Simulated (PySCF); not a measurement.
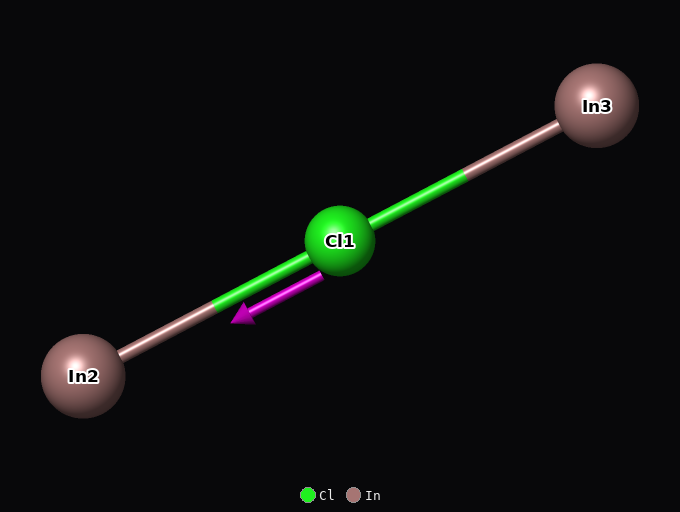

The arrows show one normal mode. State: charge +1, singlet. Harmonic vibrations computed with RKS-based PBE0, Cl def2-TZVP, In def2-TZVP with ECP28; scalar-relativistic core potentials; density fitting (PySCF 2.14.0) at a stationary point of the same level.

### Describe the motion.

Mostly out-of-phase stretching of 2 In–Cl bonds.

### Estimate its harmonic wavenumber.

230 cm⁻¹, symmetry σu+ in D∞h, infrared intensity 256 km/mol; it is mode 4 of 4 counted from the lowest.

The run warned: a mode under 25 cm-1 is near the numerical noise.

Its softest mode lies under 30 cm⁻¹, so another, bent or twisted shape can't be ruled out.

Time and hardware: the PySCF run behind this (3 atoms in its input) took 17 s of wall time on 4 threads (processor not recorded).
